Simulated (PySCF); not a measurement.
# C$_{2}$H$_{8}$SSi: NMR shielding calculation

- system: C$_{2}$H$_{8}$SSi, SMILES C[SiH2]SC
- method: GIAO wB97X-D/IGLO-III NMR shielding, non-relativistic, gas phase (PySCF 2.14.0)

The run did not end well. The geometry comes from this level: GFN2-xTB.

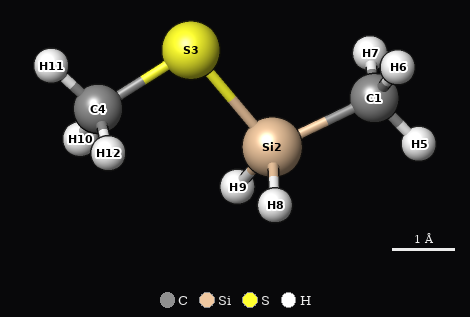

The input geometry (ball-and-stick view, seen at a tilt; atoms are numbered from 1 in the order of the input). Bond lengths as drawn: C–H 1.08 to 1.09 Å, C–S 1.82 Å, C–Si 1.89 Å, H–Si 1.46 Å and S–Si 2.15 Å.

### Outcome

- outcome: not converged
- total energy: −378.249697 hartree
- HOMO: −110.46 eV
- LUMO: −107.72 eV
- dipole moment: 319.92 D
- hardware: 1 CPU thread, shared host
- wall time: 56 s
- peak memory: 0.87 GiB

Some settings of this run were drawn to be unusual or wrong. The run did not converge. At least one of its steps failed, so the values that rest on that step are not results.

### Input file
```
{"job": {"kind": "nmr", "xc": "wB97X-D", "basis": "IGLO-III", "pop": true, "scf": {"guess": "1e", "diis": false, "max_cycle": 62}}, "charge": 0, "multiplicity": 1}
C     -2.271091     0.172960    -0.157695
Si    -0.539571    -0.558597    -0.316256
S      0.793616     0.809233     0.668502
C      2.371303    -0.057754     0.410619
H     -3.001730    -0.473236    -0.632321
H     -2.329828     1.149921    -0.627933
H     -2.553949     0.292838     0.883762
H     -0.098882    -0.675400    -1.707343
H     -0.408251    -1.855505     0.350254
H      2.333667    -1.034017     0.883636
H      3.143280     0.548982     0.871866
H      2.562636    -0.158169    -0.653118
```

The first line tells a small driver script what to run in PySCF; the rest is the geometry in Å.

Command:
```bash
OMP_NUM_THREADS=1 python <driver script> task.json out
```

### What the program printed
```
final grid: 89064 points
cycle   1  E = -469.4273216649  dE =  4.613e+01  |g| = 1.615e+01  |ddm| = 1.142e+02
cycle   2  E = -523.9976137242  dE = -5.457e+01  |g| = 4.403e+01  |ddm| = 1.138e+02
cycle   3  E = -382.9661730210  dE =  1.410e+02  |g| = 2.628e+01  |ddm| = 1.070e+02
cycle   4  E = -513.9169520170  dE = -1.310e+02  |g| = 4.429e+01  |ddm| = 1.077e+02
cycle   5  E = -368.6078743825  dE =  1.453e+02  |g| = 3.208e+01  |ddm| = 5.525e+01
cycle   6  E = -502.3609470707  dE = -1.338e+02  |g| = 4.430e+01  |ddm| = 5.716e+01
cycle   7  E = -438.9653461085  dE =  6.340e+01  |g| = 2.985e+01  |ddm| = 4.907e+01
cycle   8  E = -456.4153692384  dE = -1.745e+01  |g| = 4.486e+01  |ddm| = 4.740e+01
cycle   9  E = -466.8574774605  dE = -1.044e+01  |g| = 2.837e+01  |ddm| = 3.173e+01
cycle  10  E = -364.1831876037  dE =  1.027e+02  |g| = 4.377e+01  |ddm| = 3.585e+01
[... 42 cycles left out ...]
cycle  53  E = -358.3857387374  dE =  1.986e+01  |g| = 3.952e+01  |ddm| = 3.147e+01
cycle  54  E = -378.2496971279  dE = -1.986e+01  |g| = 4.305e+01  |ddm| = 3.147e+01
cycle  55  E = -358.3857387374  dE =  1.986e+01  |g| = 3.952e+01  |ddm| = 3.147e+01
cycle  56  E = -378.2496971279  dE = -1.986e+01  |g| = 4.305e+01  |ddm| = 3.147e+01
cycle  57  E = -358.3857387374  dE =  1.986e+01  |g| = 3.952e+01  |ddm| = 3.147e+01
cycle  58  E = -378.2496971279  dE = -1.986e+01  |g| = 4.305e+01  |ddm| = 3.147e+01
cycle  59  E = -358.3857387374  dE =  1.986e+01  |g| = 3.952e+01  |ddm| = 3.147e+01
cycle  60  E = -378.2496971279  dE = -1.986e+01  |g| = 4.305e+01  |ddm| = 3.147e+01
cycle  61  E = -358.3857387374  dE =  1.986e+01  |g| = 3.952e+01  |ddm| = 3.147e+01
cycle  62  E = -378.2496971279  dE = -1.986e+01  |g| = 4.305e+01  |ddm| = 3.147e+01
SCF not converged, last energy = -378.2496971279
```

Hardware used: one thread of Arm Neoverse V2. The machine was shared with other jobs.
